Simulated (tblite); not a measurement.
**Si2H3SCl (SMILES Cl[SiH]1[SiH2]S1): GFN1-xTB**

What is the electronic atomisation energy of Si2H3SCl at GFN1-xTB? 

The results are computed with tblite 0.8.0.

18 further runs of the same task are left out: 18 set aside as unsound or not needed.

**1. Starting point**

Si2H3SCl: 7 atoms, total charge 0, spin state singlet. As SMILES, `Cl[SiH]1[SiH2]S1`. Geometry: optimised at GFN1-xTB.

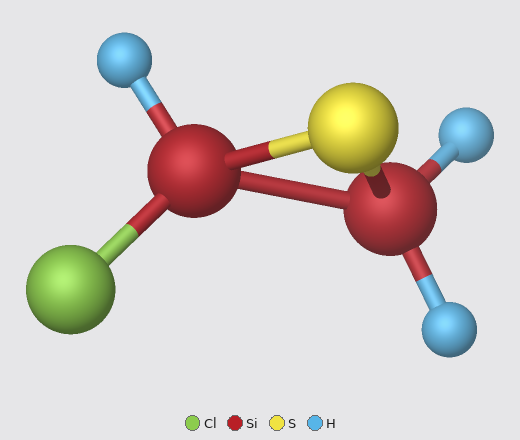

The structure, seen from a chosen angle (chlorine green, silicon red, sulfur yellow, hydrogen blue).

**2. Vibrational wavenumbers at GFN1-xTB**

Contents of input.xyz:

```xyz
7

Cl    -2.623874     0.973451     0.152362
Si    -0.851617     0.360850    -0.588727
Si     0.827789    -0.693369     0.496242
S      0.912165     1.421567     0.175725
H     -0.964140     0.499279    -2.033232
H      0.783630    -1.102023     1.894957
H      1.916048    -1.459756    -0.097327
```

Contents of run.py:

```python
import json
import numpy as np
from tblite.interface import Calculator
from tblite.interface import symbols_to_numbers
from ase.data import atomic_masses

symbols = list(map(str, np.loadtxt("input.xyz", skiprows=2, usecols=0, dtype=str, ndmin=1)))
numbers = np.array(symbols_to_numbers(symbols))
positions = np.loadtxt("input.xyz", skiprows=2, usecols=(1, 2, 3), ndmin=2) / 0.5291772

calculator = Calculator("GFN1-xTB", numbers, positions, charge=0, uhf=0)
calculator.set("verbosity", 0)
calculator.set("accuracy", 0.01)
result = calculator.singlepoint()
h = 0.005  # bohr
n = positions.size
H, D = np.zeros((n, n)), np.zeros((n, 3))
for a in range(n):
    g, d = [], []
    for sign in (1, -1):
        x = positions.ravel().copy()
        x[a] += sign * h
        calculator.update(x.reshape(-1, 3))
        y = calculator.singlepoint()
        g.append(y.get('gradient').ravel())
        d.append(y.get('dipole'))
    H[a], D[a] = (g[0] - g[1]) / (2 * h), (d[0] - d[1]) / (2 * h)
mass = np.repeat(atomic_masses[numbers], 3)
H = (H + H.T) / 2 / np.sqrt(np.outer(mass, mass))
# project out translations and rotations
com = positions - atomic_masses[numbers] @ positions / atomic_masses[numbers].sum()
T = [np.tile(v, len(numbers)) for v in np.eye(3)] + [np.cross(com, v).ravel() for v in np.eye(3)]
U, sv, _ = np.linalg.svd((np.array(T) * np.sqrt(mass)).T)
Q = U[:, (sv > 1e-3 * sv.max()).sum():]
w, V = np.linalg.eigh(Q.T @ H @ Q)
freq = np.sign(w) * np.sqrt(np.abs(w)) * 5140.487
inten = (((Q @ V).T / np.sqrt(mass)) @ D) ** 2
inten = inten.sum(axis=1) * 974.88
print(f"E = {result.get('energy'):.8f} Eh, max gradient {np.abs(result.get('gradient')).max():.2e} Eh/bohr")
print("mode   frequency/cm^-1   IR/(km/mol)")
for i, (v, s) in enumerate(zip(freq, inten), 1):
    print(f"{i:4d} {v:14.2f} {s:14.3f}")
zpe = freq[freq > 0].sum() / 2 / 219474.63
print(f"imaginary modes: {(freq < -10).sum()}, zero-point energy {zpe:.6f} Eh = {zpe * 627.5095:.4f} kcal/mol")
out = {k: np.asarray(result.get(k)).tolist() for k in ("energy", "gradient", "charges", "dipole", "orbital-energies", "orbital-occupations")}
out.update(symbols=symbols, positions=(positions * 0.529177210903).tolist(), frequencies=freq.tolist(), intensities=inten.tolist(), zpe=zpe)
json.dump(out, open("results.json", "w"))
```

Launch:

```sh
$ python run.py
```

Standard output:

```text
E = -13.38644117 Eh, max gradient 2.12e-05 Eh/bohr
mode   frequency/cm^-1   IR/(km/mol)
   1         121.02          6.297
   2         156.27         10.330
   3         307.65          3.626
   4         394.83         39.050
   5         460.90         11.523
   6         519.80         52.370
   7         537.19        159.986
   8         563.35        255.985
   9         668.98        592.516
  10         691.11         69.844
  11         749.49        242.025
  12         899.76        341.905
  13        2153.07        183.979
  14        2156.46        623.423
  15        2168.72        173.447
imaginary modes: 0, zero-point energy 0.028588 Eh = 17.9391 kcal/mol
```

It took 0.47 s on 1 thread of Intel Xeon at 2.70GHz, shared host.

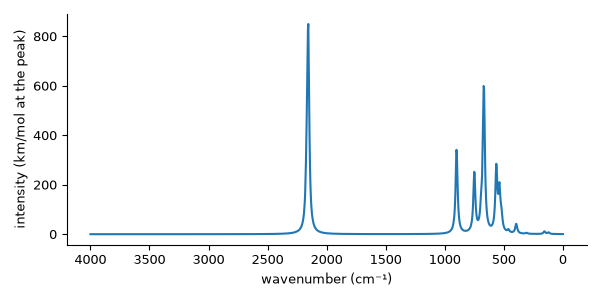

Harmonic infrared spectrum, unscaled, lines broadened by 10 cm⁻¹.

**3. The Cl atom: a single-point energy at GFN1-xTB**

Contents of calc.py:

```python
# GFN1-xTB single point with ASE
import json
import numpy as np
from ase import Atoms
from tblite.ase import TBLite
from ase.units import Hartree
from ase.units import Debye

system = Atoms(
    symbols=["Cl"],
    positions=[
        [0.000000, 0.000000, 0.000000],
    ],
)
start = system.get_positions()

system.calc = TBLite(
    method="GFN1-xTB",
    multiplicity=2,
    accuracy=0.1,
    spin_polarization=1.0,
)
print(f"Potential energy: {system.get_potential_energy() / Hartree:.6f} Eh")
print(f"Dipole: {np.linalg.norm(system.get_dipole_moment()) / Debye:.4f} D")
print("Charges:", np.round(system.get_charges(), 4))
json.dump(dict(energy=system.get_potential_energy(), forces=system.get_forces().tolist(), dipole=system.get_dipole_moment().tolist(), charges=system.get_charges().tolist(),
               symbols=system.get_chemical_symbols(), start=start.tolist(), final=system.positions.tolist()), open("results.json", "w"))
```

Run the same way, it converges to -4.17438 Eh (log not shown).

**4. The H atom: a single-point energy at GFN1-xTB**

Contents of start.xyz:

```xyz
1

H      0.000000     0.000000     0.000000
```

Contents of run.py:

```python
import json
import numpy as np
from tblite.interface import Calculator
from tblite.interface import symbols_to_numbers

symbols = list(map(str, np.loadtxt("start.xyz", skiprows=2, usecols=0, dtype=str, ndmin=1)))
numbers = np.array(symbols_to_numbers(symbols))
positions = np.loadtxt("start.xyz", skiprows=2, usecols=(1, 2, 3), ndmin=2) / 0.529177210903

xtb = Calculator("GFN1-xTB", numbers, positions, charge=0, uhf=1)
xtb.set("verbosity", 0)
xtb.set("accuracy", 0.1)
xtb.add("spin-polarization", 1.0)
result = xtb.singlepoint()

print(f"Total energy: {result.get('energy') * 2625.4996:.8f} kJ/mol")
eps = np.atleast_2d(result.get("orbital-energies")) * 27.211386
occ = np.atleast_2d(result.get("orbital-occupations"))
filled = occ.sum(axis=0) if eps.shape[0] == 1 else occ[0]
homo = np.nonzero(filled > 0.5)[0].max()
print(f"HOMO {eps[0, homo]:.4f} eV")
if homo + 1 < eps.shape[1]:
    print(f"LUMO {eps[0, homo + 1]:.4f} eV, gap {eps[0, homo + 1] - eps[0, homo]:.4f} eV")
mu = result.get("dipole") * 2.541746
print(f"dipole: {np.linalg.norm(mu):.4f} D, components " + " ".join(f"{c:.4f}" for c in mu))
q = result.get("charges")
print("Charges:", " ".join(f"{s}{i + 1}={c:+.4f}" for i, (s, c) in enumerate(zip(symbols, q))))
out = {k: np.asarray(result.get(k)).tolist() for k in ("energy", "gradient", "charges", "dipole", "orbital-energies", "orbital-occupations")}
out.update(symbols=symbols, positions=(positions * 0.529177210903).tolist())
json.dump(out, open("results.json", "w"))
```

Launch:

```sh
$ python run.py
```

Standard output:

```text
Total energy: -1147.97862905 kJ/mol
HOMO -12.8725 eV
LUMO -4.1209 eV, gap 8.7516 eV
dipole: 0.0000 D, components 0.0000 0.0000 0.0000
Charges: H1=+0.0000
```

It took 0.14 s on 1 thread of Intel Xeon at 2.70GHz, shared host.

**5. The S atom: the energy at GFN1-xTB**

Contents of script.py:

```python
import json
import numpy as np
from tblite.interface import Calculator

symbols = ["S"]
numbers = np.array([16])
positions = np.array([  # bohr
    [0.000000, 0.000000, 0.000000],
])

calculator = Calculator("GFN1-xTB", numbers, positions, charge=0, uhf=2)
calculator.set("accuracy", 0.1)
calculator.add("spin-polarization", 1.0)
sp = calculator.singlepoint()

print(f"E(total): {sp.get('energy') * 27.211386:.8f} eV")
eps = np.atleast_2d(sp.get("orbital-energies")) * 27.211386
occ = np.atleast_2d(sp.get("orbital-occupations"))
filled = occ.sum(axis=0) if eps.shape[0] == 1 else occ[0]
homo = np.nonzero(filled > 0.5)[0].max()
print(f"HOMO {eps[0, homo]:.4f} eV")
if homo + 1 < eps.shape[1]:
    print(f"LUMO {eps[0, homo + 1]:.4f} eV, gap {eps[0, homo + 1] - eps[0, homo]:.4f} eV")
mu = sp.get("dipole") * 2.541746
print(f"dipole: {np.linalg.norm(mu):.4f} D, components " + " ".join(f"{c:.4f}" for c in mu))
q = sp.get("charges")
print("Charges:", " ".join(f"{s}{i + 1}={c:+.4f}" for i, (s, c) in enumerate(zip(symbols, q))))
out = {k: np.asarray(sp.get(k)).tolist() for k in ("energy", "gradient", "charges", "dipole", "orbital-energies", "orbital-occupations")}
out.update(symbols=symbols, positions=(positions * 0.529177210903).tolist())
json.dump(out, open("results.json", "w"))
```

Run the same way, it converges to -3.56511 Eh (log not shown).

**6. The Si atom: a single-point energy at GFN1-xTB**

Contents of input.xyz:

```xyz
1

Si     0.000000     0.000000     0.000000
```

Contents of calc.py:

```python
import json
import numpy as np
from tblite.interface import Calculator
from tblite.interface import symbols_to_numbers

symbols = list(map(str, np.loadtxt("input.xyz", skiprows=2, usecols=0, dtype=str, ndmin=1)))
numbers = np.array(symbols_to_numbers(symbols))
positions = np.loadtxt("input.xyz", skiprows=2, usecols=(1, 2, 3), ndmin=2) / 0.529177210903

xtb = Calculator("GFN1-xTB", numbers, positions, charge=0, uhf=2)
xtb.set("accuracy", 0.1)
xtb.add("spin-polarization", 1.0)
result = xtb.singlepoint()

print(f"total energy: {result.get('energy'):.8f} Eh")
eps = np.atleast_2d(result.get("orbital-energies")) * 27.211386
occ = np.atleast_2d(result.get("orbital-occupations"))
filled = occ.sum(axis=0) if eps.shape[0] == 1 else occ[0]
homo = np.nonzero(filled > 0.5)[0].max()
print(f"HOMO {eps[0, homo]:.4f} eV")
if homo + 1 < eps.shape[1]:
    print(f"LUMO {eps[0, homo + 1]:.4f} eV, gap {eps[0, homo + 1] - eps[0, homo]:.4f} eV")
mu = result.get("dipole") * 2.541746
print(f"Dipole moment: {np.linalg.norm(mu):.4f} D, components " + " ".join(f"{c:.4f}" for c in mu))
q = result.get("charges")
print("Charges:", " ".join(f"{s}{i + 1}={c:+.4f}" for i, (s, c) in enumerate(zip(symbols, q))))
out = {k: np.asarray(result.get(k)).tolist() for k in ("energy", "gradient", "charges", "dipole", "orbital-energies", "orbital-occupations")}
out.update(symbols=symbols, positions=(positions * 0.529177210903).tolist())
json.dump(out, open("results.json", "w"))
```

Run the same way, it converges to -1.65220 Eh (log not shown).

**7. Results**

At GFN1-xTB:

| quantity | value |
| --- | --- |
| molecule: total energy | -13.38644 Eh |
| molecule: dipole moment | 1.94 D |
| molecule: HOMO energy | -10.30 eV |
| molecule: LUMO energy | -6.31 eV |
| molecule: HOMO–LUMO gap | 3.99 eV |
| molecule: largest force on an atom | 0.001 eV/Å |
| molecule: lowest harmonic wavenumber | 121 cm⁻¹ |
| molecule: highest harmonic wavenumber | 2169 cm⁻¹ |
| molecule: zero-point energy | 75.1 kJ/mol |
| Cl atom: total energy | -4.17438 Eh |
| Cl atom: dipole moment | 0.00 D |
| Cl atom: largest force on an atom | 0.000 eV/Å |
| H atom: total energy | -0.43724 Eh |
| H atom: dipole moment | 0.00 D |
| H atom: HOMO energy (as the program lists it) | -12.87 eV |
| H atom: largest force on an atom | 0.000 eV/Å |
| S atom: total energy | -3.56511 Eh |
| S atom: dipole moment | 0.00 D |
| S atom: HOMO energy (as the program lists it) | -12.96 eV |
| S atom: LUMO energy (as the program lists it) | -2.37 eV |
| S atom: largest force on an atom | 0.000 eV/Å |
| Si atom: total energy | -1.65220 Eh |
| Si atom: dipole moment | 0.00 D |
| Si atom: HOMO energy (as the program lists it) | -8.34 eV |
| Si atom: LUMO energy (as the program lists it) | -3.14 eV |
| Si atom: largest force on an atom | 0.000 eV/Å |
| electronic atomisation energy | 28.050 eV |

**Reading.** Taking the molecule apart into free atoms costs 28.05 eV (2706 kJ/mol), before zero-point energy and without spin-orbit coupling. Tight-binding and semi-empirical models aren't fitted to free atoms, so this value can be far from the true one. All 15 modes (molecule) are real, so the shape is a minimum at this level.
